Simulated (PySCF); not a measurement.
**C$_{2}$H$_{9}$NSi$_{2}$: core-level calculation**

The run: core-level calculation of C$_{2}$H$_{9}$NSi$_{2}$, SMILES C=C[SiH2]N[SiH3]. Method and program: delta-SCF UKS PBE0, pcX-2 on the ionised atom, pcseg-1 elsewhere, spin-free X2C (PySCF 2.14.0).

Figures and captions count atoms from 1; the log counts them from 0 in places.

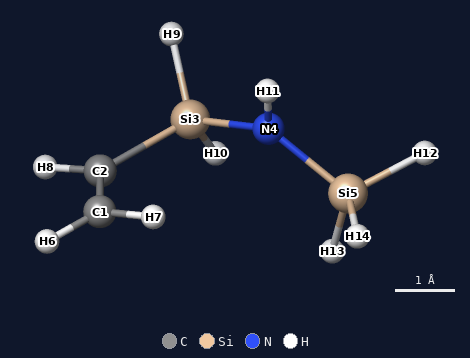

Fig. 1: The structure as given in the input (ball-and-stick view, seen at a tilt; atoms are numbered from 1 in the order of the input).

## Input file
```
{"job": {"kind": "xps", "xc": "PBE0"}, "charge": 0, "multiplicity": 1}
C     -2.201720    -0.521103     0.181101
C     -1.746600     0.044390    -0.942609
Si    -0.025049     0.764183    -1.071446
N      0.824360     0.655177     0.446558
Si     2.013283    -0.510870     0.948652
H     -3.212427    -0.936256     0.264206
H     -1.568529    -0.593804     1.073669
H     -2.418191     0.096331    -1.810822
H     -0.132746     2.198559    -1.488042
H      0.771281     0.030833    -2.101860
H      0.594132     1.376743     1.125103
H      3.386202     0.072886     1.083382
H      2.049572    -1.586733    -0.084600
H      1.657971    -1.105366     2.276129
```

The first line tells a small driver script what to run in PySCF; the rest is the geometry in Å.

Launch command:
```bash
OMP_NUM_THREADS=1 python <driver script> task.json out
```

## What the program printed
```
ground state, core basis on atom 0 (C), 154 functions
  cycle   1  E = -716.04588557  |g| = 4.32e-01
  cycle   2  E = -716.01654788  |g| = 5.57e-01
  cycle   3  E = -716.08873139  |g| = 6.43e-02
  cycle   4  E = -716.08958044  |g| = 2.73e-02
  cycle   5  E = -716.08977256  |g| = 3.77e-03
  cycle   6  E = -716.08977659  |g| = 1.93e-03
  cycle   7  E = -716.08977726  |g| = 4.60e-04
  E(ground) = -716.09003510 Eh
hole in C 1s of atom 0
  cycle   1  E = -704.86071295  |g| = 1.51e+00
  cycle   2  E = -703.26869630  |g| = 1.95e+00
  cycle   3  E = -705.18368924  |g| = 6.48e-01
[... 76 cycles left out ...]
  cycle   9  E = -648.36653234  |g| = 2.60e-04
  E(ion) = -648.36669744 Eh   <S^2> = 0.7518   hole on atom = 1.000   binding energy = 1844.719 eV
hole in Si 2p of atom 4
  cycle   1  E = -711.90725878  |g| = 1.22e+00
  cycle   2  E = -712.00174472  |g| = 8.62e-01
  cycle   3  E = -712.21817602  |g| = 1.49e-01
  cycle   4  E = -712.22633951  |g| = 8.56e-02
  cycle   5  E = -712.22948811  |g| = 2.35e-02
  cycle   6  E = -712.22976433  |g| = 3.19e-03
  cycle   7  E = -712.22976785  |g| = 1.75e-03
  cycle   8  E = -712.22976972  |g| = 5.42e-04
  cycle   9  E = -712.22977048  |g| = 1.98e-04
  E(ion) = -712.22992901 Eh   <S^2> = 0.7524   hole on atom = 1.002   binding energy = 106.912 eV
  2p3/2 = 106.690 eV   2p1/2 = 107.307 eV
```

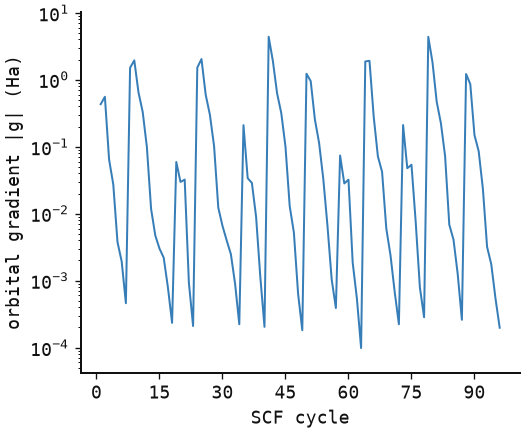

Fig. 2: Convergence of the self-consistent field: orbital gradient |g| against the SCF cycle. All cycles printed in the log are drawn one after another.

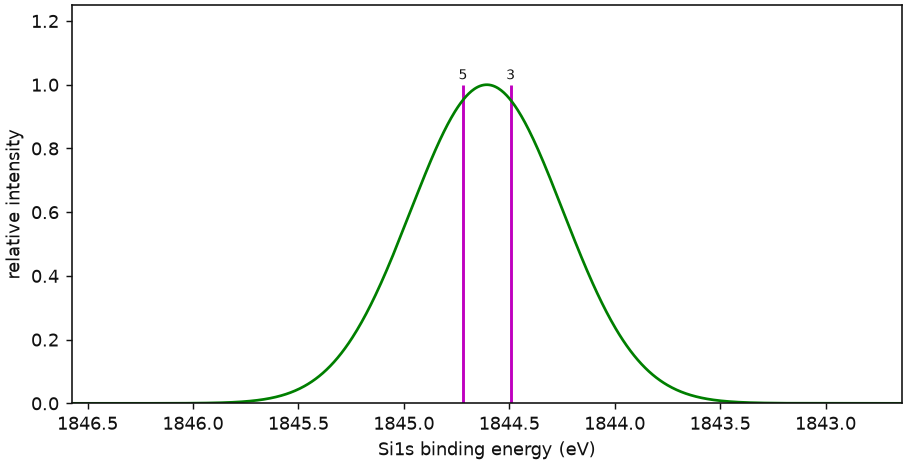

Fig. 3: Si1s binding energies by ΔSCF of the atoms computed, labelled by atom number, with a Gaussian envelope of 0.8 eV full width. They run from 1844.49 eV (atom 3) to 1844.72 eV (atom 5).

## Summary

```json
{"quantity": "outcome", "value": "converged"}
{"quantity": "hardware", "value": "1 CPU thread, shared host"}
{"quantity": "wall time", "value": "93 s"}
{"quantity": "peak memory", "value": "0.64 GiB"}
```

Hardware used: one thread of Arm Neoverse N1. The machine was shared with other jobs.
